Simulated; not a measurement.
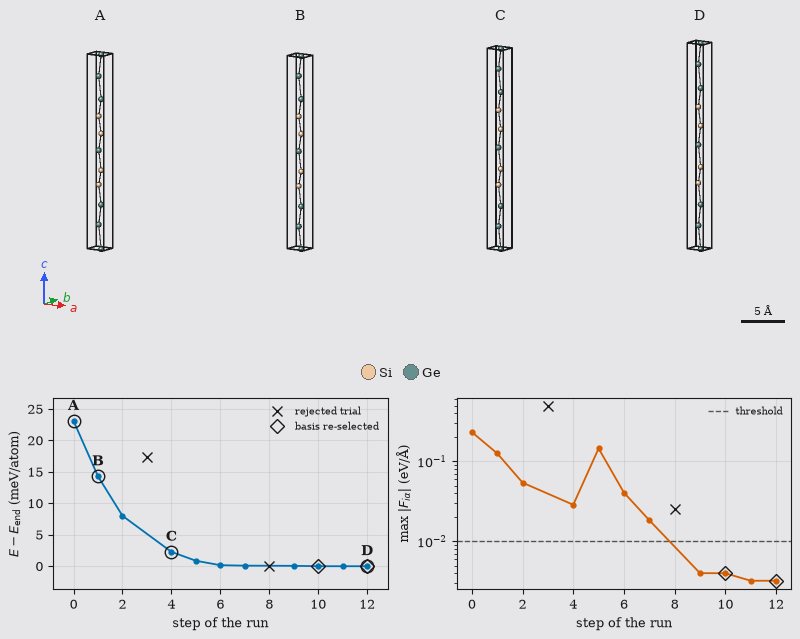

Frames of a relaxation of solid Si₂Ge₃ (a generated structure, set up in P-6m2), marked on the history of the run. Style: ball-and-stick. Shown: the cell of the calculation, slightly off an axis.

Method: DFT PBE, scalar-relativistic, plane waves, PAW. Set-up: plane-wave cutoff 420 eV; k-point mesh 12 × 12 × 2; occupations gaussian; smearing width 0.1 eV; no spin polarisation; cell and atoms relaxed; force threshold 0.01 eV/Å; at most 80 steps.

Question: What happens along the run?

Answer: The largest moves relative to the cell, 0.29 Å, are those of Ge atoms. Largest moves by element: Ge 0.29 Å, Si 0.21 Å. The volume changes by −0.8 %, with a = b 2.992 → 2.898 Å (−3.1 %), c 22.825 → 24.133 Å (+5.7 %). Among the contacts that change: Ge–Si 2.762 → 2.935 Å, Ge–Si 2.764 → 2.890 Å, Ge–Ge 3.213 → 3.102 Å, Si–Si 2.544 → 2.651 Å. Bond angles that change, for instance: Si–Si–Ge 98.6° → 105.5°, Si–Si–Si 72.0° → 66.2°, Ge–Si–Ge 65.5° → 60.2°. The space group stays P-6m2 (No. 187). The energy falls by 23.1 meV per atom in 8 accepted moves (12 points after the start). The largest force component goes from 0.23 to 0.0032 eV/Å. The pressure goes from 0.81 to 0.00 GPa. The line search rejected the trial steps at points 3, 8 of the run, counted from 0. The SCF was repeated twice at an unchanged geometry on a basis and grid sized afresh for the cell, which shifted the energy by 0.1 meV per atom at most. Energy changes below include the shifts from bases selected anew. From step 0 to 1: Ge atoms move most (0.20 Å), energy −8.8 meV per atom. From step 1 to 4: Ge atoms move most (0.14 Å), volume −1.6 %, energy −12.0 meV per atom. From step 4 to 12: Ge atoms move most (0.03 Å), volume +0.9 %, energy −2.3 meV per atom.

Run time: the PBE cell relaxation behind this (10 atoms in its input) took 9.3 min (wall time) on one thread of Intel Xeon at 2.7 GHz, with a peak memory of 0.61 GiB. The command was `dft run input.yaml --threads 1 --pin off --max-ram 2560MiB --backend cpu --events-out ev --progress --plain --runs-dir out`. The host was shared, and the program was a development build.
